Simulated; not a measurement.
# Sn2PbO2: from a guess to a relaxed structure, part 2 of 3

Aim: relax a trial structure of Sn2PbO2 and see where it ends.

DFT PBE, scalar-relativistic, plane waves, PAW. Earlier steps stand in the parts before.

### Step 3. A loose first relaxation

input.yaml, as its differences from that of step 2:

```diff
@@ -24 +24,6 @@
   eigenvalues: true
+relax:
+  adjacent_minimum: "off"
+  f_tol: 0.04
+  max_steps: 70
+  cell: { stress_tol: 0.4 }
```

Command:

```bash
$ dft run input.yaml --threads 1 --pin off --max-ram 2560MiB --backend cpu --events-out ev --progress --plain --runs-dir out
```

Standard output:

```text
Warning: RAYON_NUM_THREADS=1 ignored (pool sized by the plan → 1); use --threads N
Engine: dft, x86_64-unknown-linux-gnu
[... 5 set-up lines as earlier in the session ...]
  parameter kappa = 0.804
  parameter beta = 0.06672455060314922
  exchange = pbe_x(kappa = kappa, mu = beta*pi^2/3)
  correlation = pbe_c(beta = beta)
Crystal: 5 atoms, lattice volume = 110.648 Å³
Basis set: ecut = 420 eV, 2159 PW (Γ), exchange–correlation on 72×72×72 points (8 copies of the dense FFT grid, shifted against one another)
Bands: 33, of which v1, the nominal top of the filled ones, is band 27 counted from 1 (26 counted from 0)
[... 1 set-up line as earlier in the session ...]
Space group: P6/mmm (ITA 191), of the structure as read, at distance tolerance 4.8e-5 Å
k-points: 21 of 144
Non-local potential: Sn, projectors of the file, l = 0: 2, l = 1: 2, l = 2: 2, l = 3: 2
Non-local potential: Pb, projectors of the file, l = 0: 2, l = 1: 2, l = 2: 2, l = 3: 2
Non-local potential: O, projectors of the file, l = 0: 2, l = 1: 2, l = 2: 1
PAW form: soft (Blöchl's): semilocal exchange-correlation on the pseudo side does not see the compensation charge
PAW one-centre angular grid: Sn, 590 points (default); XC on 64 Gauss nodes
PAW one-centre angular grid: Pb, 590 points (default); XC on 64 Gauss nodes
PAW one-centre angular grid: O, 110 points (default); XC on 64 Gauss nodes
Initial density: superposition of atomic densities (neutral atoms: chi_scale 0, normalization atom), corrected by the library's trained network
Initial wavefunctions: pseudopotential atomic-orbital guess
Functional: x = pbe(κ = 0.804, μ = 0.2195149727645171), c = pbe(β = 0.06672455060314922)
SCF iter   1: F=—  HF=-25085.959842 eV  |F-HF|=—  |Δ(HF+E_count)|=         —  Δρ=3.74e-3  dr2=5.80e-3  ethr=1.77e-3  ⟨swp⟩=7.3  Hψ=3128  notcnv=0
preconditioner: auto → Kerker (q_TF=auto, 2.421 Å⁻¹)  [metal: Δε(μ)=0.021 eV  Ē_g=16.417 eV  σ=0.100 eV  W_gap=0.12  n_scr=20 (ndim 8)  ℏωp=25.9 eV  f_vac=0.000  D(μ)=4.71/eV (n_scr^D=28)]
SCF iter   2: F=—  HF=-25085.957678 eV  |F-HF|=—  |Δ(HF+E_count)|=   2.16e-3  Δρ=1.90e-3  dr2=2.20e-3  ethr=1.07e-5  ⟨swp⟩=2.5  Hψ=1430  notcnv=0
SCF iter   3: F=—  HF=-25085.957788 eV  |F-HF|=—  |Δ(HF+E_count)|=   1.09e-4  Δρ=4.73e-4  dr2=1.62e-4  ethr=4.07e-6  ⟨swp⟩=2.0  Hψ=1201  notcnv=0
SCF iter   4: F=—  HF=-25085.957701 eV  |F-HF|=—  |Δ(HF+E_count)|=   8.68e-5  Δρ=2.16e-4  dr2=5.42e-5  ethr=3.01e-7  ⟨swp⟩=2.0  Hψ=1009  notcnv=0
SCF iter   5: F=—  HF=-25085.957639 eV  |F-HF|=—  |Δ(HF+E_count)|=   6.24e-5  Δρ=8.18e-5  dr2=7.06e-6  ethr=1.00e-7  ⟨swp⟩=2.0  Hψ=1203  notcnv=0
SCF iter   6: F=—  HF=-25085.957636 eV  |F-HF|=—  |Δ(HF+E_count)|=   2.97e-6  Δρ=2.14e-5  dr2=5.47e-7  ethr=1.31e-8  ⟨swp⟩=2.0  Hψ=1196  notcnv=0
SCF iter   7: F=-25085.957636 eV  HF=-25085.957636 eV  |F-HF|=8.93e-9  |Δ(HF+E_count)|=   8.82e-8  Δρ=3.64e-6  dr2=2.25e-8  ethr=1.85e-10  ⟨swp⟩=9.3  Hψ=3432  notcnv=0
SCF 1 converged in 7 iterations: F = -25085.957636 eV  dr2 = 2.25e-8
relax step   1: F+E_penalty+E_count = -25085.95763553 eV  Δ(F+E_penalty+E_count) = +0.000e0 eV  max|allowed force component| = 2.591e-16 eV/Å  Δτ_max = 0.0000 Å  P = -8.226 GPa  Ω = 110.648 Å³  (7 SCF iters, dr2 threshold 1.00e-7 eV, accepted)
Crystal: 5 atoms, lattice volume = 103.855 Å³
Basis set: ecut = 420 eV, 2063 PW (Γ), exchange–correlation on 72×72×72 points (8 copies of the dense FFT grid, shifted against one another)
Initial density: handed on by an earlier stage of this run
Initial wavefunctions: those handed on with the density
iter 1 solved again at ethr=1.86e-4 eV; its pass at ethr=3.10e-3 eV (dr2=1.01e-1 eV) is discarded
SCF iter   1: F=—  HF=-25086.636265 eV  |F-HF|=—  |Δ(HF+E_count)|=         —  Δρ=9.06e-3  dr2=1.00e-1  ethr=1.86e-4  ⟨swp⟩=1.0  Hψ=3671  notcnv=0
preconditioner: auto → Kerker (q_TF=auto, 2.447 Å⁻¹)  [metal: Δε(μ)=0.027 eV  Ē_g=16.724 eV  σ=0.100 eV  W_gap=0.15  n_scr=20 (ndim 8)  ℏωp=26.8 eV  f_vac=0.000  D(μ)=2.35/eV (n_scr^D=20)]
SCF iter   2: F=—  HF=-25086.628005 eV  |F-HF|=—  |Δ(HF+E_count)|=   8.26e-3  Δρ=3.74e-3  dr2=1.90e-2  ethr=1.85e-4  ⟨swp⟩=1.0  Hψ=694  notcnv=0
preconditioner: auto → Resta (q_TF=auto, 2.447 Å⁻¹)  ε∞=3.6  [insulator: Δε(μ)=0.199 eV  Ē_g=16.727 eV  σ=0.100 eV  W_gap=0.53  n_scr=20 (ndim 8)  ℏωp=26.8 eV  f_vac=0.000  D(μ)=2.99/eV (n_scr^D=20)  ε∞_Penn≈3.6]
SCF iter   3: F=—  HF=-25086.626341 eV  |F-HF|=—  |Δ(HF+E_count)|=   1.66e-3  Δρ=4.83e-4  dr2=2.02e-4  ethr=3.52e-5  ⟨swp⟩=2.0  Hψ=761  notcnv=0
SCF iter   4: F=—  HF=-25086.626360 eV  |F-HF|=—  |Δ(HF+E_count)|=   1.86e-5  Δρ=1.12e-4  dr2=1.35e-5  ethr=3.74e-7  ⟨swp⟩=2.2  Hψ=923  notcnv=0
SCF iter   5: F=—  HF=-25086.626359 eV  |F-HF|=—  |Δ(HF+E_count)|=   1.01e-6  Δρ=2.95e-5  dr2=8.48e-7  ethr=2.49e-8  ⟨swp⟩=2.3  Hψ=1241  notcnv=0
SCF iter   6: F=-25086.626359 eV  HF=-25086.626359 eV  |F-HF|=5.93e-8  |Δ(HF+E_count)|=   7.04e-8  Δρ=8.36e-6  dr2=8.70e-8  ethr=9.26e-10  ⟨swp⟩=7.1  Hψ=2981  notcnv=0
SCF 2 converged in 6 iterations: F = -25086.626359 eV  dr2 = 8.70e-8
relax step   2: F+E_penalty+E_count = -25086.62635873 eV  Δ(F+E_penalty+E_count) = -6.687e-1 eV  max|allowed force component| = 2.220e-16 eV/Å  Δτ_max = 0.0000 Å  P = -6.247 GPa  Ω = 103.855 Å³  energy of the carried Pulay correction = +9.810e-3 eV  (6 SCF iters, dr2 threshold 5.00e-7 eV, accepted)
Crystal: 5 atoms, lattice volume = 99.264 Å³
Basis set: ecut = 420 eV, 1953 PW (Γ), exchange–correlation on 72×72×72 points (8 copies of the dense FFT grid, shifted against one another)
iter 1 solved again at ethr=1.06e-4 eV; its pass at ethr=3.10e-3 eV (dr2=5.73e-2 eV) is discarded
SCF iter   1: F=—  HF=-25087.194354 eV  |F-HF|=—  |Δ(HF+E_count)|=         —  Δρ=7.64e-3  dr2=5.76e-2  ethr=1.06e-4  ⟨swp⟩=1.2  Hψ=3747  notcnv=0
preconditioner: auto → Kerker (q_TF=auto, 2.465 Å⁻¹)  [metal: Δε(μ)=0.044 eV  Ē_g=16.968 eV  σ=0.100 eV  W_gap=0.24  n_scr=20 (ndim 8)  ℏωp=27.4 eV  f_vac=0.000  D(μ)=1.82/eV (n_scr^D=8)]
SCF iter   2: F=—  HF=-25087.186189 eV  |F-HF|=—  |Δ(HF+E_count)|=   8.16e-3  Δρ=3.21e-3  dr2=1.18e-2  ethr=1.06e-4  ⟨swp⟩=1.5  Hψ=717  notcnv=0
SCF iter   3: F=—  HF=-25087.184304 eV  |F-HF|=—  |Δ(HF+E_count)|=   1.89e-3  Δρ=6.46e-4  dr2=5.33e-4  ethr=2.18e-5  ⟨swp⟩=2.0  Hψ=823  notcnv=0
SCF iter   4: F=—  HF=-25087.184235 eV  |F-HF|=—  |Δ(HF+E_count)|=   6.87e-5  Δρ=2.28e-4  dr2=8.03e-5  ethr=9.86e-7  ⟨swp⟩=2.1  Hψ=889  notcnv=0
SCF iter   5: F=—  HF=-25087.184233 eV  |F-HF|=—  |Δ(HF+E_count)|=   2.72e-6  Δρ=1.19e-4  dr2=2.62e-5  ethr=1.49e-7  ⟨swp⟩=2.0  Hψ=944  notcnv=0
SCF iter   6: F=—  HF=-25087.184227 eV  |F-HF|=—  |Δ(HF+E_count)|=   5.14e-6  Δρ=2.10e-5  dr2=1.14e-6  ethr=4.86e-8  ⟨swp⟩=2.0  Hψ=800  notcnv=0
SCF iter   7: F=-25087.184227 eV  HF=-25087.184227 eV  |F-HF|=3.78e-8  |Δ(HF+E_count)|=   9.41e-8  Δρ=6.55e-6  dr2=4.94e-8  ethr=9.26e-10  ⟨swp⟩=7.3  Hψ=2986  notcnv=0
SCF 3 converged in 7 iterations: F = -25087.184227 eV  dr2 = 4.94e-8
relax step   3: F+E_penalty+E_count = -25087.18422726 eV  Δ(F+E_penalty+E_count) = -5.579e-1 eV  max|allowed force component| = 1.480e-16 eV/Å  Δτ_max = 0.0000 Å  P = -3.752 GPa  Ω = 99.264 Å³  energy of the carried Pulay correction = +1.644e-2 eV  (7 SCF iters, dr2 threshold 5.00e-7 eV, accepted)
Crystal: 5 atoms, lattice volume = 95.473 Å³
Basis set: ecut = 420 eV, 1869 PW (Γ), exchange–correlation on 72×72×72 points (8 copies of the dense FFT grid, shifted against one another)
iter 1 solved again at ethr=7.34e-5 eV; its pass at ethr=3.10e-3 eV (dr2=3.97e-2 eV) is discarded
SCF iter   1: F=—  HF=-25087.494796 eV  |F-HF|=—  |Δ(HF+E_count)|=         —  Δρ=7.17e-3  dr2=4.01e-2  ethr=7.34e-5  ⟨swp⟩=1.8  Hψ=4019  notcnv=0
preconditioner: auto → Kerker (q_TF=auto, 2.481 Å⁻¹)  [metal: Δε(μ)=0.045 eV  Ē_g=17.192 eV  σ=0.100 eV  W_gap=0.25  n_scr=20 (ndim 8)  ℏωp=27.9 eV  f_vac=0.000  D(μ)=1.69/eV (n_scr^D=8)]
SCF iter   2: F=—  HF=-25087.487034 eV  |F-HF|=—  |Δ(HF+E_count)|=   7.76e-3  Δρ=3.35e-3  dr2=1.28e-2  ethr=7.34e-5  ⟨swp⟩=1.5  Hψ=715  notcnv=0
SCF iter   3: F=—  HF=-25087.483333 eV  |F-HF|=—  |Δ(HF+E_count)|=   3.70e-3  Δρ=9.32e-4  dr2=2.77e-3  ethr=2.36e-5  ⟨swp⟩=2.0  Hψ=818  notcnv=0
SCF iter   4: F=—  HF=-25087.482488 eV  |F-HF|=—  |Δ(HF+E_count)|=   8.46e-4  Δρ=3.02e-4  dr2=1.37e-4  ethr=5.12e-6  ⟨swp⟩=2.0  Hψ=878  notcnv=0
SCF iter   5: F=—  HF=-25087.482465 eV  |F-HF|=—  |Δ(HF+E_count)|=   2.29e-5  Δρ=9.96e-5  dr2=1.30e-5  ethr=2.54e-7  ⟨swp⟩=2.0  Hψ=1254  notcnv=0
SCF iter   6: F=—  HF=-25087.482460 eV  |F-HF|=—  |Δ(HF+E_count)|=   4.19e-6  Δρ=2.85e-5  dr2=8.60e-7  ethr=2.41e-8  ⟨swp⟩=2.0  Hψ=1256  notcnv=0
SCF iter   7: F=-25087.482461 eV  HF=-25087.482461 eV  |F-HF|=4.54e-9  |Δ(HF+E_count)|=   2.24e-7  Δρ=7.90e-6  dr2=7.41e-8  ethr=9.26e-10  ⟨swp⟩=7.1  Hψ=3077  notcnv=0
SCF 4 converged in 7 iterations: F = -25087.482461 eV  dr2 = 7.41e-8
relax step   4: F+E_penalty+E_count = -25087.48246069 eV  Δ(F+E_penalty+E_count) = -2.982e-1 eV  max|allowed force component| = 7.772e-17 eV/Å  Δτ_max = 0.0000 Å  P = +0.714 GPa  Ω = 95.473 Å³  energy of the carried Pulay correction = +2.196e-2 eV  (7 SCF iters, dr2 threshold 5.00e-7 eV, accepted)
Crystal: 5 atoms, lattice volume = 96.487 Å³
Basis set: ecut = 420 eV, 1941 PW (Γ), exchange–correlation on 72×72×72 points (8 copies of the dense FFT grid, shifted against one another)
iter 1 solved again at ethr=2.25e-6 eV; its pass at ethr=3.10e-3 eV (dr2=1.21e-3 eV) is discarded
SCF iter   1: F=—  HF=-25087.496681 eV  |F-HF|=—  |Δ(HF+E_count)|=         —  Δρ=1.18e-3  dr2=1.27e-3  ethr=2.25e-6  ⟨swp⟩=2.0  Hψ=3865  notcnv=0
preconditioner: auto → Kerker (q_TF=auto, 2.477 Å⁻¹)  [metal: Δε(μ)=0.015 eV  Ē_g=17.140 eV  σ=0.100 eV  W_gap=0.08  n_scr=20 (ndim 8)  ℏωp=27.8 eV  f_vac=0.000  D(μ)=1.45/eV (n_scr^D=8)]
SCF iter   2: F=—  HF=-25087.496498 eV  |F-HF|=—  |Δ(HF+E_count)|=   1.83e-4  Δρ=6.26e-4  dr2=4.54e-4  ethr=2.25e-6  ⟨swp⟩=1.0  Hψ=694  notcnv=0
SCF iter   3: F=—  HF=-25087.496393 eV  |F-HF|=—  |Δ(HF+E_count)|=   1.05e-4  Δρ=1.32e-4  dr2=4.03e-5  ethr=8.40e-7  ⟨swp⟩=2.0  Hψ=842  notcnv=0
SCF iter   4: F=—  HF=-25087.496386 eV  |F-HF|=—  |Δ(HF+E_count)|=   6.65e-6  Δρ=3.45e-5  dr2=2.92e-6  ethr=7.47e-8  ⟨swp⟩=2.1  Hψ=889  notcnv=0
iter 5 did not close the SCF: its close was put off for the readings that it lacked (scf_convergence_deferred on its scf_iter line)
SCF iter   5: F=-25087.496386 eV  HF=-25087.496386 eV  |F-HF|=1.75e-7  |Δ(HF+E_count)|=   3.07e-7  Δρ=1.30e-5  dr2=3.24e-7  ethr=5.40e-9  ⟨swp⟩=2.0  Hψ=938  notcnv=0
SCF iter   6: F=-25087.496386 eV  HF=-25087.496386 eV  |F-HF|=1.60e-8  |Δ(HF+E_count)|=   2.79e-8  Δρ=5.02e-6  dr2=2.50e-8  ethr=6.00e-10  ⟨swp⟩=3.7  Hψ=2770  notcnv=0
SCF 5 converged in 6 iterations: F = -25087.496386 eV  dr2 = 2.50e-8
relax step   5: F+E_penalty+E_count = -25087.49638597 eV  Δ(F+E_penalty+E_count) = -1.393e-2 eV  max|allowed force component| = 7.425e-17 eV/Å  Δτ_max = 0.0000 Å  P = +0.387 GPa  Ω = 96.487 Å³  energy of the carried Pulay correction = +1.997e-2 eV  (6 SCF iters, dr2 threshold 5.00e-7 eV, accepted)
Crystal: 5 atoms, lattice volume = 97.439 Å³
iter 1 solved again at ethr=1.46e-6 eV; its pass at ethr=3.10e-3 eV (dr2=7.90e-4 eV) is discarded
SCF iter   1: F=—  HF=-25087.497926 eV  |F-HF|=—  |Δ(HF+E_count)|=         —  Δρ=7.55e-4  dr2=5.67e-4  ethr=1.46e-6  ⟨swp⟩=3.0  Hψ=3883  notcnv=0
preconditioner: auto → Kerker (q_TF=auto, 2.473 Å⁻¹)  [metal: Δε(μ)=0.082 eV  Ē_g=17.105 eV  σ=0.100 eV  W_gap=0.38  n_scr=26 (ndim 8)  ℏωp=27.6 eV  f_vac=0.000  D(μ)=1.32/eV (n_scr^D=8)]
SCF iter   2: F=—  HF=-25087.497861 eV  |F-HF|=—  |Δ(HF+E_count)|=   6.52e-5  Δρ=4.05e-4  dr2=2.00e-4  ethr=1.05e-6  ⟨swp⟩=1.0  Hψ=693  notcnv=0
SCF iter   3: F=—  HF=-25087.497831 eV  |F-HF|=—  |Δ(HF+E_count)|=   3.00e-5  Δρ=8.46e-5  dr2=1.57e-5  ethr=3.71e-7  ⟨swp⟩=1.9  Hψ=768  notcnv=0
SCF iter   4: F=—  HF=-25087.497829 eV  |F-HF|=—  |Δ(HF+E_count)|=   2.46e-6  Δρ=2.16e-5  dr2=1.03e-6  ethr=2.91e-8  ⟨swp⟩=2.1  Hψ=900  notcnv=0
iter 5 did not close the SCF: its close was put off for the readings that it lacked (scf_convergence_deferred on its scf_iter line)
SCF iter   5: F=-25087.497829 eV  HF=-25087.497829 eV  |F-HF|=6.92e-8  |Δ(HF+E_count)|=   9.95e-8  Δρ=7.52e-6  dr2=1.18e-7  ethr=1.91e-9  ⟨swp⟩=2.5  Hψ=1181  notcnv=0
SCF iter   6: F=-25087.497829 eV  HF=-25087.497829 eV  |F-HF|=6.14e-9  |Δ(HF+E_count)|=   2.03e-8  Δρ=2.74e-6  dr2=1.18e-8  ethr=2.18e-10  ⟨swp⟩=3.8  Hψ=2574  notcnv=0
SCF 6 converged in 6 iterations: F = -25087.497829 eV  dr2 = 1.18e-8
relax step   6: F+E_penalty+E_count = -25087.49782855 eV  Δ(F+E_penalty+E_count) = -1.443e-3 eV  max|allowed force component| = 7.401e-17 eV/Å  Δτ_max = 0.0000 Å  P = -0.028 GPa  Ω = 97.439 Å³  energy of the carried Pulay correction = +1.817e-2 eV  (6 SCF iters, dr2 threshold 5.00e-7 eV, accepted)
Basis set: ecut = 420 eV, 1941 PW (Γ), exchange–correlation on 72×72×60 points (8 copies of the dense FFT grid, shifted against one another)
Initial wavefunctions: pseudopotential atomic-orbital guess (no wavefunctions were taken with the density)
iter 1 solved again at ethr=2.77e-7 eV; its pass at ethr=3.10e-3 eV (dr2=1.50e-4 eV) is discarded
SCF iter   1: F=—  HF=-25087.493180 eV  |F-HF|=—  |Δ(HF+E_count)|=         —  Δρ=3.34e-4  dr2=1.27e-5  ethr=2.77e-7  ⟨swp⟩=3.0  Hψ=4882  notcnv=0
preconditioner: auto → Kerker (q_TF=auto, 2.473 Å⁻¹)  [metal: Δε(μ)=0.083 eV  Ē_g=17.106 eV  σ=0.100 eV  W_gap=0.38  n_scr=26 (ndim 8)  ℏωp=27.6 eV  f_vac=0.000  D(μ)=1.33/eV (n_scr^D=8)]
SCF iter   2: F=—  HF=-25087.493225 eV  |F-HF|=—  |Δ(HF+E_count)|=   4.51e-5  Δρ=1.72e-4  dr2=3.16e-6  ethr=2.34e-8  ⟨swp⟩=2.4  Hψ=1038  notcnv=0
SCF iter   3: F=—  HF=-25087.493248 eV  |F-HF|=—  |Δ(HF+E_count)|=   2.26e-5  Δρ=1.64e-5  dr2=4.69e-8  ethr=5.86e-9  ⟨swp⟩=2.0  Hψ=1106  notcnv=0
SCF iter   4: F=—  HF=-25087.493248 eV  |F-HF|=—  |Δ(HF+E_count)|=   1.53e-7  Δρ=2.17e-6  dr2=6.77e-9  ethr=8.68e-11  ⟨swp⟩=2.0  Hψ=1223  notcnv=0
iter 5 did not close the SCF: its close was put off for the readings that it lacked (scf_convergence_deferred on its scf_iter line)
SCF iter   5: F=-25087.493248 eV  HF=-25087.493248 eV  |F-HF|=7.79e-10  |Δ(HF+E_count)|=  7.28e-10  Δρ=6.75e-7  dr2=1.30e-9  ethr=1.25e-11  ⟨swp⟩=2.4  Hψ=1206  notcnv=0
SCF iter   6: F=-25087.493248 eV  HF=-25087.493248 eV  |F-HF|=1.27e-10  |Δ(HF+E_count)|=  3.67e-10  Δρ=2.65e-7  dr2=1.99e-10  ethr=2.42e-12  ⟨swp⟩=3.4  Hψ=2573  notcnv=0
SCF 7 converged in 6 iterations: F = -25087.493248 eV  dr2 = 1.99e-10
relax step   7: F+E_penalty+E_count = -25087.49324819 eV  Δ(F+E_penalty+E_count) = +4.580e-3 eV  max|allowed force component| = 7.401e-17 eV/Å  Δτ_max = 0.0000 Å  P = -0.088 GPa  Ω = 97.439 Å³  stress off target by 2.03e-1 GPa  SCF on the basis re-selected at this cell (its energy is not comparable with the rows above)  (6 SCF iters)
basis re-selected at this cell: Δ(F+E_penalty+E_count) = +4.580e-3 eV, ΔP = -0.061 GPa vs the last step (what re-selecting the basis moved, of the pressure what is left beyond the Pulay correction that the steps carried, after the strain that the cell walked since its last selection, with what the two solves' SCF thresholds leave and, on support functions, any second-order correction that the steps lacked; it is no measure of the basis error at this ecutwfc). The dense FFT grid was sized anew with the basis: this SCF ran on 36×36×30 points, the steps before it on 36×36×36, so part of this shift can come from that change (see relax.cell in the input reference). This SCF's stress stands 2.03e-1 GPa from its target on what of the cell is left free (relax.cell.stress_tol is 4.00e-1 GPa) and its largest allowed force component is 7.40e-17 eV/Å (relax.f_tol is 4.00e-2 eV/Å): within both
SCF converged after 6 iterations
Free energy (F): -25087.493248 eV
Harris-Foulkes:  -25087.493248 eV  (|F-HF|=1.27e-10)
Internal energy: -25087.486601 eV  (E = F + TS)
E sigma→0 (E₀):  -25087.489924 eV
Entropy (-TS):   -0.006647 eV (-1.329 meV/atom)
Fermi energy:    10.039839 eV
--- Per-component energies (eV) ---
  E_band       = -196.043068
  E_kinetic    = 1006.028235
  E_local      = -3326.642838  (includes V_loc(G=0)·N_el)
  E_nonlocal   = 382.899424
  E_hartree    = 1685.047880
  E_xc         = -1131.453667
  E_vxc        = -510.384186  (∫ρ·V_xc dr)
  E_paw        = -18995.387822  (= ΣΔE_a)
  E_vpaw       = -1118.044424  (= ΣTr[D̂ρ^β])
  E_aug_tail   = 0.004780  (compensation charges beyond the density's cutoff)
  E_ewald      = -4707.982593
  E_smearing   = -0.006647  (= −TS)
  E_closure    = 0.000000  (closes the sum)
  Σ components = -25087.493248   (vs F -25087.493248, Δ=0.00e0)
--- Forces (eV/Å), atoms counted from 1 ---
  atom   1  Sn    -0.00000000     0.00000000     0.00000000
  atom   2  Sn     0.00000000    -0.00000000     0.00000000
  atom   3  Pb     0.00000000    -0.00000000     0.00000000
  atom   4  O      0.00000000    -0.00000000     0.00000000
  atom   5  O      0.00000000     0.00000000     0.00000000
  max |Σ_I F_I| component: 1.79e-17 eV/Å
--- Stress (GPa, compression-positive) ---
       -0.031292       0.000000       0.000000
        0.000000      -0.031292       0.000000
        0.000000       0.000000      -0.202648
  P = ⅓ Tr σ = -0.0884 GPa (-0.884 kbar)
--- Band table (eV; the first three rows and the last of 21) ---
  k-point 0: bands = ["-11.3632", "-11.1718", "-11.1135", "-11.1135", "-11.0004", "-11.0004", "-10.9736", "-10.9736", "-10.8900", "-10.8900", "-7.4422", "-7.1087", "-7.1087", "-7.0490", "-7.0490", "-6.9796", "-6.4637", "1.2433", "4.1283", "4.5347", "5.7596", "6.2482", "6.2482", "7.2088", "7.2088", "8.9060", "10.8017", "10.8017", "11.6822", "11.6822", "12.0146", "16.6539", "16.6616"]
  k-point 1: bands = ["-11.2443", "-11.1134", "-11.1134", "-11.0510", "-11.0062", "-11.0062", "-10.9739", "-10.9739", "-10.8934", "-10.8934", "-7.5344", "-7.1143", "-7.1143", "-7.0466", "-7.0466", "-6.9669", "-6.6708", "0.7496", "2.6799", "4.9058", "6.6160", "6.6160", "7.4565", "7.4713", "7.4713", "10.0319", "10.0319", "10.8251", "10.8589", "11.8371", "11.8371", "14.6721", "14.6721"]
  k-point 2: bands = ["-11.1151", "-11.1132", "-11.1132", "-11.0120", "-11.0120", "-10.9741", "-10.9741", "-10.9189", "-10.8968", "-10.8968", "-7.6428", "-7.1200", "-7.1200", "-7.0443", "-7.0443", "-6.9512", "-6.8890", "0.2071", "2.5010", "4.3963", "7.1837", "7.1837", "7.7793", "7.7793", "8.8509", "9.1192", "9.1192", "11.4373", "12.1529", "12.1529", "12.9473", "13.2508", "13.2508"]
  k-point 20: bands = ["-11.2372", "-11.1324", "-11.1324", "-11.0284", "-10.9558", "-10.9558", "-10.9251", "-10.9251", "-10.8814", "-10.8387", "-7.3707", "-7.3707", "-7.1280", "-7.1280", "-7.0814", "-6.8462", "-6.8462", "1.9064", "1.9643", "1.9643", "6.0636", "7.1819", "7.1819", "7.9162", "8.8315", "9.4455", "9.4455", "12.2808", "12.5195", "12.5195", "13.9157", "13.9157", "16.4738"]
--- Relaxed structure (6 steps of the walk, 6 accepted, 1 SCFs on fresh bases) ---
  F+E_penalty+E_count = -25087.49324819 eV   max|allowed force component| = 7.401e-17 eV/Å   (the final SCF, on the basis selected at the relaxed cell)
  cell:  # Å, volume = 97.4386 Å³
    - [5.100997453501405, 0.0, 0.0]
    - [-2.5504987267507024, 4.417593379371947, 0.0]
    - [0.0, 0.0, 4.324043884204351]
  atoms:
    - { symbol: Sn, position: [0.33333333333333337, 0.6666666666666667, 0.5] }
    - { symbol: Sn, position: [0.6666666666666667, 0.33333333333333337, 0.5] }
    - { symbol: Pb, position: [-1.573876681801669e-35, 4.444156614881108e-36, 0.0] }
    - { symbol: O, position: [0.33333333333333337, 0.6666666666666667, 0.0] }
    - { symbol: O, position: [0.6666666666666667, 0.33333333333333337, 0.0] }
```

Run time: 44 s. Hardware: 1 thread of Intel Xeon Platinum 8259CL at 2.50GHz (Skylake/Cascade Lake), shared host; peak memory 0.47 GiB.

Step by step:

```csv
step,E - E(step 1) (eV/cell),largest force component (eV/Å),pressure (GPa),volume (Å³)
1,0.0000,0.0000,-8.23,110.65
2,-0.6687,0.0000,-6.25,103.85
3,-1.2266,0.0000,-3.75,99.26
4,-1.5248,0.0000,0.71,95.47
5,-1.5387,0.0000,0.39,96.49
6,-1.5402,0.0000,-0.03,97.44
7,-1.5356,0.0000,-0.09,97.44
```

Step 1 is the start. Step 7 repeats the geometry before it on a plane-wave basis chosen anew for that cell, so its energy need not be comparable with the rows above.

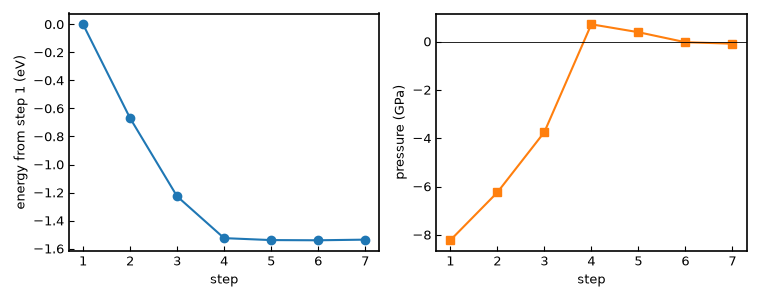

Energy and pressure along the relaxation.

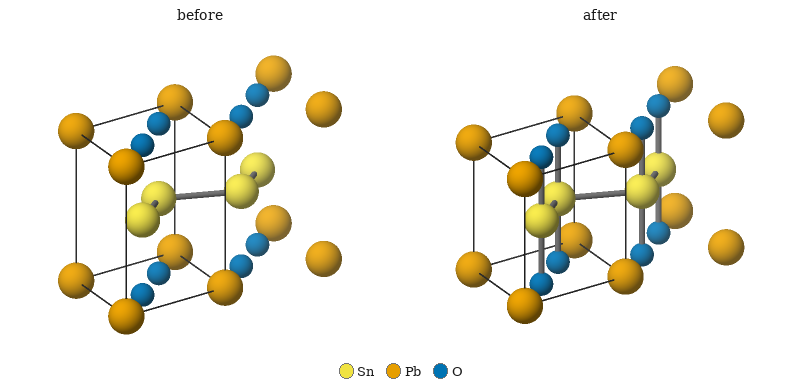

The structure before (left) and after (right) the relaxation, drawn at the same scale.

|  | before | after | change |
| --- | --- | --- | --- |
| a (Å) | 5.004 | 5.101 | +1.9 % |
| b (Å) | 5.004 | 5.101 | +1.9 % |
| c (Å) | 5.102 | 4.324 | -15.3 % |
| volume (Å³/atom) | 22.13 | 19.49 | -11.9 % |
| shortest distance (Å) | 2.551 | 2.162 | -15.3 % |
| space group (0.01 Å) | P6/mmm | P6/mmm | same |

Forces and stress were held to the start's 24 operations: a distortion of lower symmetry was not tested.

(Part 2 of 3 ends here.)
